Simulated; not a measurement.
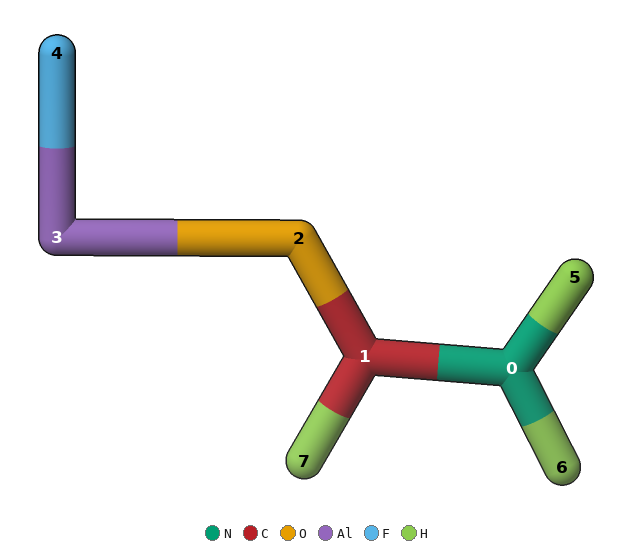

Starting geometry of the run. Atoms are numbered from 0, in the order of the input.

Input file:

```yaml
crystal:
  periodic: [false, false, false]
  atoms:
    - {symbol: N, position_ang: [0.830561, -0.543439, 1.295433]}
    - {symbol: C, position_ang: [-0.114815, -0.189140, 0.433557]}
    - {symbol: O, position_ang: [0.122887, 0.272384, -0.678106]}
    - {symbol: Al, position_ang: [-1.539528, 0.802810, -1.972090]}
    - {symbol: F, position_ang: [-0.455497, 1.292058, -3.159028]}
    - {symbol: H, position_ang: [1.800040, -0.435779, 1.042800]}
    - {symbol: H, position_ang: [0.595494, -0.918204, 2.197344]}
    - {symbol: H, position_ang: [-1.146943, -0.337791, 0.784391]}
basis:
  gaussian: {orbitals: "6-31G*"}
hamiltonian: {xc: {name: BLYP}}
md: {timestep: 0.5 fs, n_steps: 50, ensemble: nvt_langevin, temperature: 500, initial_velocities: maxwell_boltzmann, friction: 0.01, seed: 764}
```

Command:

```sh
dft run in.yaml --threads 2 --pin off --events-out ev --progress --plain --max-ram 4352MiB
```

What the program printed (its end):

```
mean field -13936.59004198 eV, -512.1602374827 hartree, gradient 2.9e-5 eV, S^2 0.000000; 1 other end points of the search recorded, 0 dependent functions left out
the calculation of the forces begins
reference -13936.59036842 eV, -512.1602494791 hartree; 23, 23 occupied and 62, 62 virtual orbitals, 942 factors
md step    50: t =    25.00 fs  T =   378.0 K  F+E_penalty+E_count = -13936.59004198 eV  E_kin = 0.390905 eV  (30 SCF iters)
Total energy: -13936.59036842 eV, -512.1602494791 hartree
Atom 0 at     0.859531    -0.690319     1.317800 Å, force     0.882966     0.269192    -0.809760 eV/Å
Atom 1 at    -0.008896    -0.337258     0.339025 Å, force    -2.066546    -0.584205     2.603725 eV/Å
Atom 2 at     0.143489     0.388724    -0.625546 Å, force     1.867937     1.174273    -2.009472 eV/Å
Atom 3 at    -1.533966     0.782198    -1.961281 Å, force     0.368903     0.402331    -0.931228 eV/Å
Atom 4 at    -0.500355     1.344231    -3.252455 Å, force    -0.573774    -0.346437     0.821550 eV/Å
Atom 5 at     1.846990    -0.439615     1.163028 Å, force    -0.213350    -0.238924     0.334219 eV/Å
Atom 6 at     0.605730    -1.316199     2.090190 Å, force     0.008006     0.198704    -0.352297 eV/Å
Atom 7 at    -1.060634    -0.562620     0.569112 Å, force    -0.274142    -0.874934     0.343261 eV/Å
Dipole moment:     0.637885    -0.712823     1.382361 e Å
```

Self-consistency was reached.

The run behind this (8 atoms in its input) needed 66 s of wall time on 2 threads of Arm Neoverse V2. The host was shared, and the program was a development build.
